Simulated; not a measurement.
CH₄F₂Si: several calculations on one system

Part 1: Relaxation

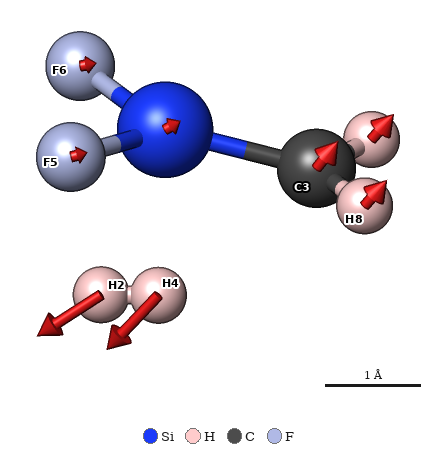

A relaxation of CH$_{4}$F$_{2}$Si (started from a transition state, displaced along its imaginary mode). The starting structure is drawn; red arrows show the displacements, at their true length. The two geometries are superimposed by the best rigid fit.

Style: ball-and-stick. Shown at a tilt.

The calculation used RKS PBE0-D4/def2-TZVP. Set-up: force threshold 0.005 eV/Å; at most 200 steps.

Q: Which element moves most?

A: Hydrogen: up to 0.84 Å, against 0.40 Å for carbon.

Q: Describe the change and its energy.

A: The largest moves after the best rigid fit, 0.84 Å, are those of H atoms. By element the largest moves are H 0.84 Å, C 0.40 Å, Si 0.20 Å, F 0.19 Å. Near-neighbour distances that change, for instance: H–Si 1.999 → 2.899 Å, H–Si 1.876 → 2.731 Å, H–H 0.604 → 0.750 Å, C–Si 1.647 → 1.673 Å. The energy falls by 105.5 kJ/mol in 9 geometry steps. Largest force component: 8.3 eV/Å at the start, 0.0043 eV/Å at the end.

Part 2: Relaxation

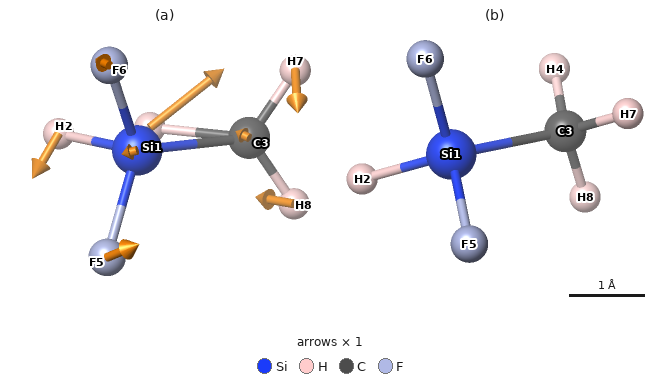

The structure of CH4F2Si (started from a transition state, displaced along its imaginary mode) before (left) and after (right) a relaxation, at one scale. The orange arrows give the displacements, at their true length.

A ball-and-stick model, seen at a tilt.

Level of theory: RKS PBE0-D4/def2-TZVP.

Input
```yaml
crystal:
  periodic: [false, false, false]
  atoms:
    - {symbol: Si, position_ang: [-0.421475, 0.075835, 0.578458]}
    - {symbol: H, position_ang: [0.053501, -1.272739, 1.068330]}
    - {symbol: C, position_ang: [0.479902, 0.242004, -0.947136]}
    - {symbol: H, position_ang: [0.579164, -0.915883, -0.073506]}
    - {symbol: F, position_ang: [-0.035350, 1.011010, 1.803622]}
    - {symbol: F, position_ang: [-1.992766, -0.160174, 0.513513]}
    - {symbol: H, position_ang: [-0.011717, 0.101749, -1.918110]}
    - {symbol: H, position_ang: [1.348641, 0.918199, -1.025071]}
basis:
  gaussian: {orbitals: def2-TZVP}
hamiltonian: {xc: pbe0, dispersion: d4}
relax: {f_tol: 0.005, max_steps: 200}
```

Launched with:
```bash
dft run in.yaml --threads 2 --pin off --events-out ev --progress --plain --max-ram 4352MiB
```

Question: What changed between the two?

Answer: The atom that moves furthest after the best rigid fit is H4 (1.29 Å). Largest moves by element: H 1.29 Å, F 0.61 Å, Si 0.23 Å, C 0.23 Å. Near-neighbour distances that change, for instance: Si1–H4 1.552 → 2.448 Å, C3–H4 1.454 → 1.093 Å, Si1–C3 1.780 → 1.840 Å, Si1–H2 1.511 → 1.477 Å. Bond angles that change, for instance: H2–Si1–C3 101.7° → 114.9°, Si1–C3–H7 121.3° → 110.7°, C3–Si1–F5 118.9° → 109.8°. After 22 accepted moves (27 points after the start) the energy has fallen by 291.3 kJ/mol. Largest force component: 3.8 eV/Å at the start, 0.0031 eV/Å at the end. The line search rejected the trial steps at points 6, 12, 15, 21, 23 of the run, counted from 0. The forces were under the threshold at step 9 (counted from 0), but the run went on from there.

Part 3: Reaction

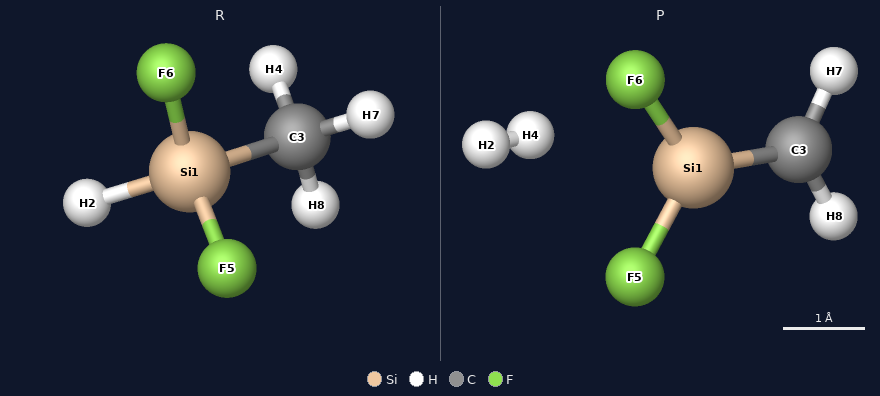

Reactant (R) and product (P) of one elementary step of CH4F2Si. A ball-and-stick model, seen at a tilt.

Stationary points at PBE0-D4/def2-TZVP, single-point energies with CCSD(T)/CBS, CAM-B3LYP-D4, BHLYP-D4 (def2-TZVPP where no basis is named). The energies are electronic, without zero-point or thermal terms, and both ends are the minima reached downhill from the saddle, with any fragments still in contact. CCSD(T)/CBS stands for a frozen-core estimate: MP2 correlation extrapolated from def2-TZVPP and def2-QZVPP, CCSD(T) minus MP2 from the smaller set.

R:
```xyz
8

Si   -0.3652   -0.0434    0.7686
H     0.2430   -0.9745    1.7408
C     0.4625    0.0104   -0.8736
H     0.4448   -0.9754   -1.3447
F    -0.3598    1.4066    1.4228
F    -1.8897   -0.4616    0.5908
H    -0.0406    0.7178   -1.5372
H     1.5050    0.3201   -0.7675
```

P:
```xyz
8

Si   -0.4537    0.5373    0.2035
H     0.1534   -1.9605    1.5434
C     0.3564    0.7746   -1.2408
H     0.5378   -1.9097    0.9018
F     0.0238    0.9833    1.6356
F    -1.8634   -0.1371    0.3933
H    -0.0723    0.4434   -2.1763
H     1.3179    1.2686   -1.2603
```

What is the transition state like, and how high is the barrier?

Answer. Counted by bonded pieces, R holds CH₄F₂Si and P holds CH₂F₂Si + H₂. From R over the saddle to P, a bond forms: H2–H4 (3.09 → 0.96 → 0.75 Å). Bonds break: Si1–H2 (1.48 → 1.75 → 2.90 Å), C3–H4 (1.09 → 1.83 → 3.44 Å). The saddle has one imaginary mode, 1092i cm⁻¹. With CCSD(T)/CBS the barrier is 385.0 kJ/mol from R and 83.5 kJ/mol from P, and P lies 301.5 kJ/mol above R.

| level | barrier from R (kJ/mol) | barrier from P (kJ/mol) | P less R (kJ/mol) |
| --- | --- | --- | --- |
| CCSD(T)/CBS | 385.0 | 83.5 | 301.5 |
| CAM-B3LYP-D4 | 388.0 | 81.8 | 306.1 |
| BHLYP-D4 | 404.6 | 89.1 | 315.5 |

Against CCSD(T)/CBS, CAM-B3LYP-D4 comes closest on the barrier from R (+3.0 kJ/mol) and BHLYP-D4 misses most (+19.6 kJ/mol).

Saddle geometry:

```xyz
8

Si   -0.4471    0.2404    0.4626
H     0.1242   -1.3268    1.0081
C     0.4502    0.3413   -0.9917
H     0.5184   -1.0688    0.1773
F    -0.0275    0.9578    1.7989
F    -1.9594   -0.1901    0.5268
H    -0.0172    0.1139   -1.9434
H     1.3583    0.9324   -1.0386
```

The saddle point in the same view, with dashed sticks for the bonds that form or break:

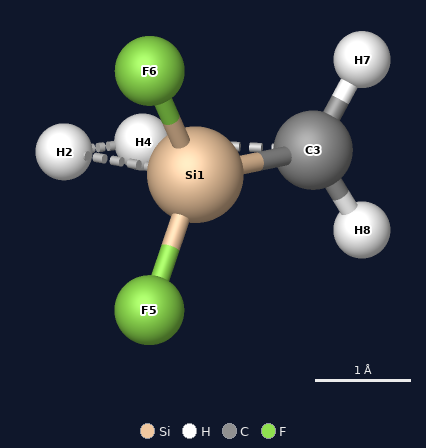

Part 4: Path

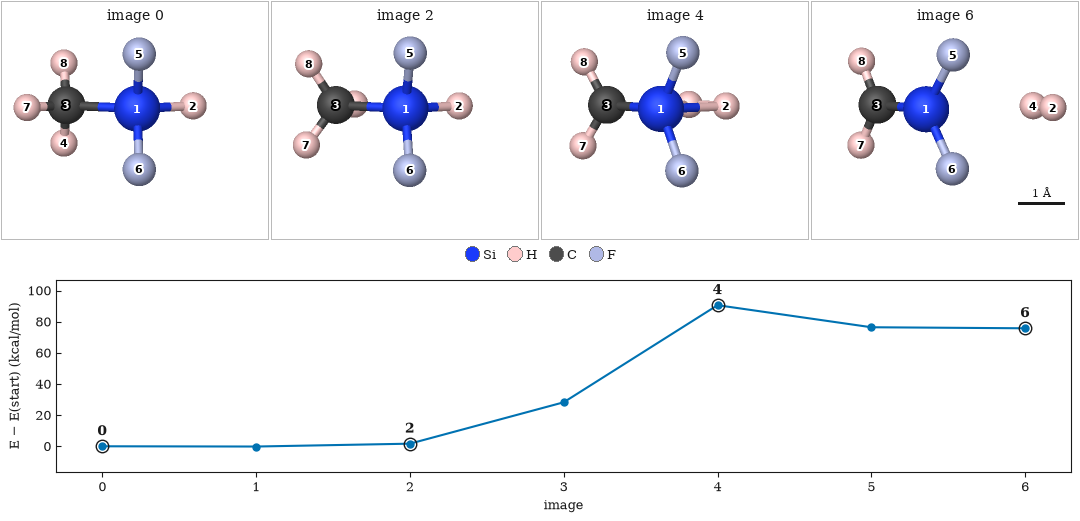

A nudged-elastic-band calculation for CH4F2Si. Images are numbered from 0 (start) to 6 (end). The picture is a ball-and-stick view, seen at a tilt.

Theory: RKS PBE0-D4/def2-SVP. Set-up: 5 movable images; climbing image.

### What happens along the path, and what is the barrier?

The energy climbs by 90.6 kcal/mol to image 4 and then falls by 14.8 kcal/mol, so the end point sits at +75.8 kcal/mol. Image 1 lies below both ends, at −0.2 kcal/mol, so an end isn't at the bottom of its valley. Breaking: C3–H4 (1.09 → 1.84 at the top → 3.44 Å), Si1–H2 (1.48 → 1.77 at the top → 2.90 Å). Forming: H2–H4 (3.09 → 0.97 at the top → 0.75 Å). The band converged in 17 iterations. The largest component of the band force went from 4.3 to 0.024 eV/Å. The climbing image converged on the top of the path. The largest force component is 0.95 eV/Å at the start and 1.04 eV/Å at the end; unless such forces sit on atoms held in place, that end is no minimum, and the barrier measured from it can be far off.

The run took 72 s on 2 threads of AMD EPYC 9R45 96-Core, on a shared host.
